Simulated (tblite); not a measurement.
**Geometry relaxation, with input and output: C2H9BrSi2 (part 1 of 4)**

C2H9BrSi2, computed with GFN2-xTB geometry optimisation, gas phase (tblite 0.8.0).

It belongs to a series of runs on one base structure; here: constitutional isomer.

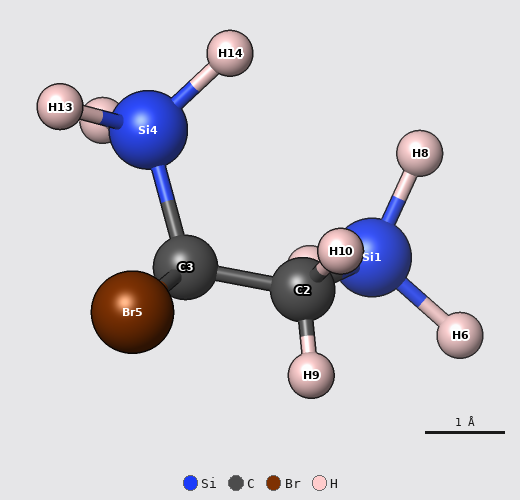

Figure 1. The starting structure (ball-and-stick view, seen at a tilt; atoms are numbered from 1 in the order of the input). Bond lengths as drawn: Br–C 1.93 Å, C–C 1.52 Å, C–H 1.11 to 1.12 Å, C–Si 1.83 Å and H–Si 1.45 to 1.50 Å.

**Results in brief**

| quantity | value |
| --- | --- |
| outcome | converged |
| total energy | −446.4340 eV |
| hardware | 1 CPU thread, shared host |
| wall time | 1.1 s |
| peak memory | 0.18 GiB |

**Input**
```
{"job": {"kind": "relax", "xc": "GFN2-xTB", "basis": "xTB"}, "charge": 0, "multiplicity": 1}
Si    -1.721100     0.765800     0.243100
C     -0.715500    -0.423000    -0.721500
C      0.539900    -0.922400    -0.033200
Si     1.766200     0.366300     0.411400
Br     1.363600    -2.184500    -1.236200
H     -3.145000     0.528800    -0.156600
H     -1.673400     0.585000     1.690200
H     -1.387500     2.134000    -0.140200
H     -1.337200    -1.321300    -0.923700
H     -0.466800    -0.014900    -1.727800
H      0.273600    -1.481300     0.899500
H      1.750700     0.542800     1.879500
H      3.105000    -0.188300     0.110300
H      1.646800     1.612700    -0.317100
```

The first line tells a small driver script what to run in tblite; the rest is the geometry in Å.

Command:
```bash
OMP_NUM_THREADS=1 python <driver script> task.json out
```

**What the program printed**
```
step      E/eV     max force
  0    -446.05226    2.447
  1    -446.21931    0.879
  2    -446.26057    0.520
  3    -446.29181    0.423
  4    -446.30862    0.351
  5    -446.31758    0.200
  6    -446.32250    0.168
  7    -446.32717    0.168
  8    -446.33105    0.167
  9    -446.33440    0.124
 10    -446.33669    0.134
 11    -446.33800    0.095
 12    -446.33890    0.085
 13    -446.33970    0.083
 14    -446.34052    0.084
 15    -446.34158    0.106
 16    -446.34296    0.120
 17    -446.34454    0.102
 18    -446.34595    0.082
 19    -446.34702    0.110
 20    -446.34801    0.120
 21    -446.34923    0.114
 22    -446.35075    0.108
 23    -446.35247    0.128
 24    -446.35411    0.148
 25    -446.35558    0.144
 26    -446.35691    0.118
 27    -446.35800    0.085
 28    -446.35888    0.080
 29    -446.35972    0.093
 30    -446.36060    0.108
 31    -446.36160    0.108
 32    -446.36276    0.101
 33    -446.36409    0.105
 34    -446.36555    0.100
 35    -446.36710    0.110
 36    -446.36859    0.115
 37    -446.36995    0.116
 38    -446.37134    0.088
 39    -446.37300    0.122
 40    -446.37519    0.143
 41    -446.37809    0.137
 42    -446.38180    0.151
 43    -446.38606    0.163
 44    -446.38923    0.252
 45    -446.38857    0.346
 46    -446.39572    0.172
 47    -446.39837    0.119
 48    -446.40603    0.136
 49    -446.40809    0.123
 50    -446.41169    0.108
 51    -446.41324    0.112
 52    -446.41559    0.125
 53    -446.41758    0.105
 54    -446.41894    0.091
 55    -446.41954    0.123
 56    -446.42067    0.093
 57    -446.42175    0.063
 58    -446.42314    0.093
 59    -446.42466    0.093
 60    -446.42569    0.065
 61    -446.42623    0.049
 62    -446.42662    0.050
 63    -446.42718    0.065
 64    -446.42798    0.083
 65    -446.42883    0.077
 66    -446.42941    0.050
 67    -446.42972    0.044
 68    -446.42987    0.036
 69    -446.42998    0.032
 70    -446.43007    0.035
 71    -446.43018    0.037
 72    -446.43032    0.034
 73    -446.43048    0.036
 74    -446.43061    0.025
 75    -446.43069    0.024
 76    -446.43077    0.025
 77    -446.43088    0.030
 78    -446.43106    0.038
 79    -446.43129    0.038
 80    -446.43152    0.042
 81    -446.43175    0.046
 82    -446.43202    0.051
 83    -446.43230    0.047
 84    -446.43250    0.029
 85    -446.43262    0.028
 86    -446.43273    0.029
 87    -446.43293    0.045
 88    -446.43325    0.057
 89    -446.43360    0.047
 90    -446.43378    0.018
 91    -446.43383    0.015
 92    -446.43385    0.015
 93    -446.43387    0.015
 94    -446.43394    0.012
 95    -446.43400    0.013
 96    -446.43404    0.009
```

**Trajectory as extended XYZ (Å, eV, eV/Å), 58 of the 97 frames kept, from step=0 to step=96**
```
14
Properties=species:S:1:pos:R:3:forces:R:3 step=0 energy=-446.05226
Si   -1.7211    0.7658    0.2431   -1.7710   1.0730   0.5160
C    -0.7155   -0.4230   -0.7215    0.4290  -1.4500  -1.1080
C     0.5399   -0.9224   -0.0332   -1.4470  -0.7220   0.3680
Si    1.7662    0.3663    0.4114    2.0890   0.9530   0.8460
Br    1.3636   -2.1845   -1.2362    0.3990  -0.6970  -0.3250
H    -3.1450    0.5288   -0.1566    0.4430   0.0970   0.1260
H    -1.6734    0.5850    1.6902    0.1800  -0.0530   0.0590
H    -1.3875    2.1340   -0.1402    0.1210   0.0950   0.0870
H    -1.3372   -1.3213   -0.9237    0.1140   0.3590  -0.0590
H    -0.4668   -0.0149   -1.7278   -0.0390  -0.1620   0.5930
H     0.2736   -1.4813    0.8995    0.0540   0.1290  -0.7690
H     1.7507    0.5428    1.8795   -0.1780   0.1010  -0.2460
H     3.1050   -0.1883    0.1103   -0.1790   0.1410   0.0400
H     1.6468    1.6127   -0.3171   -0.2140   0.1350  -0.1270
14
Properties=species:S:1:pos:R:3:forces:R:3 step=2 energy=-446.26057
Si   -1.7625    0.7872    0.2505   -0.1820   0.0790  -0.0320
C    -0.7154   -0.4490   -0.7389   -0.2960   0.1220   0.2270
C     0.5156   -0.9300   -0.0257    0.1800   0.3100  -0.0690
Si    1.8150    0.3850    0.4309    0.2590   0.0760   0.0570
Br    1.3769   -2.2073   -1.2451    0.2600  -0.4460  -0.0660
H    -3.1366    0.5315   -0.1538   -0.2180   0.0320  -0.0290
H    -1.6677    0.5834    1.6933    0.1160  -0.0160   0.0380
H    -1.3835    2.1388   -0.1376    0.0760   0.1400   0.0730
H    -1.3389   -1.3174   -0.9289   -0.2320  -0.2010  -0.2240
H    -0.4657   -0.0190   -1.7143    0.0760  -0.0490   0.1270
H     0.2718   -1.4827    0.8818   -0.1460  -0.2210  -0.1560
H     1.7453    0.5472    1.8760   -0.1060   0.1630   0.1420
H     3.1051   -0.1857    0.1106    0.3470  -0.0520  -0.0520
H     1.6400    1.6176   -0.3211   -0.1350   0.0620  -0.0380
14
Properties=species:S:1:pos:R:3:forces:R:3 step=3 energy=-446.29181
Si   -1.7787    0.7945    0.2508    0.1970  -0.0090   0.0170
C    -0.7251   -0.4515   -0.7360   -0.1500   0.1460   0.2180
C     0.5154   -0.9222   -0.0257    0.2130   0.1770  -0.0950
Si    1.8353    0.3915    0.4377   -0.1320  -0.0200  -0.1200
Br    1.3882   -2.2266   -1.2495    0.1180  -0.2130   0.0780
H    -3.1405    0.5333   -0.1538   -0.4130   0.0160  -0.0750
H    -1.6628    0.5825    1.6955    0.0760   0.0100  -0.0360
H    -1.3802    2.1443   -0.1348    0.0350   0.0880   0.0810
H    -1.3463   -1.3226   -0.9369   -0.1480  -0.1240  -0.1470
H    -0.4630   -0.0215   -1.7073    0.0130  -0.0090   0.0820
H     0.2669   -1.4897    0.8729   -0.0740  -0.1500  -0.1470
H     1.7408    0.5531    1.8792   -0.0710   0.1650   0.1770
H     3.1151   -0.1865    0.1092    0.4140  -0.0690  -0.0550
H     1.6342    1.6209   -0.3234   -0.0810  -0.0080   0.0210
14
Properties=species:S:1:pos:R:3:forces:R:3 step=5 energy=-446.31758
Si   -1.7884    0.8019    0.2523    0.0630  -0.0680  -0.0330
C    -0.7375   -0.4523   -0.7280    0.0880  -0.0250  -0.0020
C     0.5202   -0.9122   -0.0288    0.0240  -0.1210  -0.0780
Si    1.8514    0.3963    0.4398   -0.1110  -0.1420  -0.0870
Br    1.4032   -2.2528   -1.2488   -0.0240   0.0320   0.1730
H    -3.1612    0.5366   -0.1565   -0.1690   0.0760   0.0030
H    -1.6546    0.5823    1.6956    0.0370   0.0240  -0.0510
H    -1.3757    2.1532   -0.1279   -0.0070   0.0140   0.0860
H    -1.3574   -1.3294   -0.9495    0.0270   0.0710   0.0060
H    -0.4612   -0.0239   -1.6959   -0.0710   0.0490   0.0330
H     0.2606   -1.5014    0.8554    0.0420  -0.0380  -0.1090
H     1.7334    0.5666    1.8883   -0.0230   0.1230  -0.0100
H     3.1414   -0.1888    0.1062    0.1510   0.0530   0.0220
H     1.6252    1.6235   -0.3244   -0.0280  -0.0490   0.0480
14
Properties=species:S:1:pos:R:3:forces:R:3 step=7 energy=-446.32717
Si   -1.7893    0.8000    0.2501   -0.1330  -0.0160  -0.0480
C    -0.7368   -0.4538   -0.7253    0.0530  -0.0350  -0.0820
C     0.5238   -0.9166   -0.0351   -0.0290  -0.1320  -0.0260
Si    1.8514    0.3886    0.4356    0.0880  -0.0690   0.0360
Br    1.4073   -2.2607   -1.2374   -0.0040   0.0020   0.0750
H    -3.1783    0.5433   -0.1567    0.0770   0.1020   0.0590
H    -1.6491    0.5838    1.6923    0.0230   0.0080  -0.0330
H    -1.3746    2.1570   -0.1195   -0.0240  -0.0430   0.0750
H    -1.3597   -1.3273   -0.9536    0.0420   0.0530   0.0290
H    -0.4652   -0.0211   -1.6904   -0.0430   0.0740  -0.0430
H     0.2610   -1.5087    0.8427    0.0330  -0.0470   0.0120
H     1.7291    0.5796    1.8896   -0.0100   0.0670  -0.1540
H     3.1598   -0.1854    0.1070   -0.0540   0.1140   0.0640
H     1.6200    1.6208   -0.3215   -0.0180  -0.0770   0.0360
14
Properties=species:S:1:pos:R:3:forces:R:3 step=8 energy=-446.33105
Si   -1.7916    0.7981    0.2477   -0.1250   0.0080  -0.0240
C    -0.7349   -0.4548   -0.7258    0.0040   0.0030  -0.0740
C     0.5253   -0.9220   -0.0390   -0.0220  -0.0640   0.0210
Si    1.8518    0.3827    0.4339    0.1120  -0.0110   0.0560
Br    1.4086   -2.2634   -1.2298    0.0260  -0.0500  -0.0020
H    -3.1847    0.5490   -0.1554    0.1170   0.0920   0.0600
H    -1.6462    0.5848    1.6898    0.0140  -0.0030  -0.0280
H    -1.3749    2.1575   -0.1138   -0.0280  -0.0560   0.0620
H    -1.3595   -1.3251   -0.9546    0.0210   0.0070   0.0110
H    -0.4682   -0.0177   -1.6893   -0.0140   0.0710  -0.0730
H     0.2621   -1.5132    0.8376    0.0100  -0.0560   0.0660
H     1.7271    0.5872    1.8864   -0.0100   0.0400  -0.1620
H     3.1670   -0.1809    0.1089   -0.0870   0.1060   0.0650
H     1.6173    1.6173   -0.3190   -0.0160  -0.0870   0.0230
14
Properties=species:S:1:pos:R:3:forces:R:3 step=10 energy=-446.33669
Si   -1.7983    0.7956    0.2439    0.0460   0.0030   0.0310
C    -0.7324   -0.4549   -0.7293   -0.0290   0.0400  -0.0170
C     0.5270   -0.9312   -0.0427   -0.0130   0.0580   0.0710
Si    1.8560    0.3741    0.4330   -0.0140   0.0300  -0.0050
Br    1.4123   -2.2710   -1.2198    0.0470  -0.0940  -0.0830
H    -3.1899    0.5617   -0.1511    0.0330   0.0510   0.0200
H    -1.6413    0.5858    1.6845   -0.0030  -0.0260  -0.0060
H    -1.3768    2.1555   -0.1023   -0.0210  -0.0240   0.0270
H    -1.3588   -1.3223   -0.9561   -0.0030  -0.0380  -0.0310
H    -0.4729   -0.0095   -1.6914    0.0270   0.0260  -0.0540
H     0.2638   -1.5226    0.8338   -0.0250  -0.0260   0.0750
H     1.7235    0.6006    1.8749   -0.0160   0.0190  -0.0380
H     3.1747   -0.1698    0.1149   -0.0120   0.0370   0.0370
H     1.6126    1.6077   -0.3147   -0.0170  -0.0540  -0.0260
14
Properties=species:S:1:pos:R:3:forces:R:3 step=12 energy=-446.33890
Si   -1.7989    0.7950    0.2443    0.0800  -0.0180   0.0240
C    -0.7326   -0.4536   -0.7322    0.0130  -0.0090  -0.0010
C     0.5260   -0.9321   -0.0402   -0.0230   0.0090   0.0110
Si    1.8574    0.3724    0.4326   -0.0670  -0.0040  -0.0320
Br    1.4163   -2.2793   -1.2206    0.0010  -0.0260  -0.0260
H    -3.1897    0.5697   -0.1481   -0.0130   0.0300   0.0040
H    -1.6395    0.5844    1.6826   -0.0020  -0.0380   0.0300
H    -1.3787    2.1537   -0.0963   -0.0010   0.0240   0.0090
H    -1.3584   -1.3230   -0.9586    0.0150   0.0000  -0.0360
H    -0.4731   -0.0051   -1.6949    0.0280  -0.0140   0.0080
H     0.2630   -1.5274    0.8362   -0.0230   0.0200   0.0120
H     1.7210    0.6069    1.8686   -0.0200   0.0220   0.0450
H     3.1770   -0.1632    0.1194    0.0350   0.0030   0.0200
H     1.6095    1.6012   -0.3150   -0.0240   0.0020  -0.0670
14
Properties=species:S:1:pos:R:3:forces:R:3 step=13 energy=-446.33970
Si   -1.7971    0.7944    0.2452    0.0420  -0.0150   0.0120
C    -0.7325   -0.4534   -0.7333    0.0260  -0.0310  -0.0030
C     0.5249   -0.9320   -0.0388   -0.0160  -0.0350  -0.0240
Si    1.8564    0.3719    0.4317   -0.0430  -0.0090  -0.0160
Br    1.4180   -2.2835   -1.2219   -0.0230   0.0120   0.0100
H    -3.1897    0.5735   -0.1468    0.0030   0.0260   0.0070
H    -1.6389    0.5828    1.6827    0.0020  -0.0420   0.0410
H    -1.3794    2.1536   -0.0938    0.0090   0.0330   0.0060
H    -1.3578   -1.3234   -0.9606    0.0190   0.0150  -0.0340
H    -0.4723   -0.0039   -1.6960    0.0280  -0.0250   0.0280
H     0.2620   -1.5286    0.8375   -0.0200   0.0320  -0.0130
H     1.7195    0.6098    1.8673   -0.0210   0.0190   0.0420
H     3.1787   -0.1607    0.1217    0.0200   0.0020   0.0190
H     1.6077    1.5988   -0.3171   -0.0270   0.0170  -0.0770
14
Properties=species:S:1:pos:R:3:forces:R:3 step=15 energy=-446.34158
Si   -1.7908    0.7921    0.2478   -0.0460   0.0150   0.0030
C    -0.7307   -0.4545   -0.7362    0.0150  -0.0330   0.0000
C     0.5222   -0.9348   -0.0374    0.0350  -0.0780  -0.0630
Si    1.8517    0.3703    0.4290    0.0340   0.0200   0.0290
Br    1.4201   -2.2919   -1.2237   -0.0550   0.0610   0.0670
H    -3.1888    0.5846   -0.1430    0.0510   0.0120   0.0160
H    -1.6372    0.5761    1.6856    0.0110  -0.0430   0.0300
H    -1.3805    2.1553   -0.0872    0.0270   0.0160   0.0110
H    -1.3555   -1.3234   -0.9677    0.0030   0.0150  -0.0300
H    -0.4684   -0.0023   -1.6972    0.0330  -0.0250   0.0360
H     0.2583   -1.5297    0.8401   -0.0160   0.0240  -0.0400
H     1.7144    0.6180    1.8661   -0.0240   0.0060  -0.0130
H     3.1830   -0.1540    0.1288   -0.0440   0.0090   0.0230
H     1.6014    1.5936   -0.3270   -0.0240   0.0010  -0.0680
14
Properties=species:S:1:pos:R:3:forces:R:3 step=17 energy=-446.34454
Si   -1.7818    0.7891    0.2530   -0.0570   0.0350   0.0120
C    -0.7266   -0.4579   -0.7405   -0.0230   0.0180   0.0180
C     0.5213   -0.9444   -0.0396    0.0760  -0.0010  -0.0190
Si    1.8447    0.3696    0.4259    0.0570   0.0630   0.0330
Br    1.4189   -2.3006   -1.2215   -0.0460   0.0500   0.0760
H    -3.1835    0.6038   -0.1355    0.0500  -0.0210   0.0100
H    -1.6337    0.5610    1.6924    0.0190  -0.0340  -0.0270
H    -1.3801    2.1589   -0.0753    0.0490  -0.0300   0.0250
H    -1.3514   -1.3226   -0.9821   -0.0330  -0.0050  -0.0170
H    -0.4587   -0.0016   -1.6968    0.0350   0.0020   0.0090
H     0.2508   -1.5296    0.8417    0.0010  -0.0200  -0.0410
H     1.7039    0.6320    1.8631   -0.0340  -0.0050  -0.0710
H     3.1865   -0.1423    0.1424   -0.0850   0.0020   0.0160
H     1.5893    1.5843   -0.3494   -0.0090  -0.0540  -0.0240
14
Properties=species:S:1:pos:R:3:forces:R:3 step=19 energy=-446.34702
Si   -1.7768    0.7884    0.2580    0.0210   0.0000   0.0040
C    -0.7243   -0.4597   -0.7427   -0.0160   0.0420   0.0140
C     0.5245   -0.9518   -0.0424   -0.0060   0.0970   0.0510
Si    1.8412    0.3725    0.4247   -0.0190   0.0300  -0.0150
Br    1.4147   -2.3041   -1.2147    0.0030  -0.0040   0.0230
H    -3.1769    0.6176   -0.1291   -0.0150  -0.0450  -0.0100
H    -1.6297    0.5464    1.6963    0.0210  -0.0230  -0.0460
H    -1.3762    2.1602   -0.0640    0.0650  -0.0360   0.0320
H    -1.3499   -1.3218   -0.9947   -0.0230   0.0130   0.0130
H    -0.4486   -0.0010   -1.6954    0.0140   0.0250  -0.0030
H     0.2451   -1.5305    0.8400    0.0280  -0.0360  -0.0160
H     1.6929    0.6430    1.8571   -0.0430   0.0090  -0.0330
H     3.1846   -0.1333    0.1544   -0.0310  -0.0250  -0.0020
H     1.5789    1.5737   -0.3697    0.0010  -0.0470  -0.0110
14
Properties=species:S:1:pos:R:3:forces:R:3 step=20 energy=-446.34801
Si   -1.7753    0.7884    0.2598    0.0390  -0.0190  -0.0090
C    -0.7239   -0.4593   -0.7431    0.0000   0.0330   0.0010
C     0.5258   -0.9521   -0.0423   -0.0560   0.0920   0.0540
Si    1.8401    0.3746    0.4242   -0.0480  -0.0030  -0.0300
Br    1.4131   -2.3053   -1.2110    0.0210  -0.0160   0.0010
H    -3.1748    0.6213   -0.1271   -0.0340  -0.0480  -0.0160
H    -1.6275    0.5405    1.6963    0.0210  -0.0220  -0.0310
H    -1.3728    2.1596   -0.0590    0.0690  -0.0220   0.0310
H    -1.3502   -1.3210   -0.9989   -0.0030   0.0320   0.0280
H    -0.4446   -0.0001   -1.6948    0.0000   0.0280   0.0010
H     0.2439   -1.5319    0.8385    0.0330  -0.0240   0.0010
H     1.6876    0.6473    1.8536   -0.0460   0.0210   0.0020
H     3.1827   -0.1307    0.1586    0.0020  -0.0360  -0.0090
H     1.5752    1.5684   -0.3771    0.0020  -0.0160  -0.0240
```

Hardware: one thread of Arm Neoverse N1. The machine was shared with other jobs.
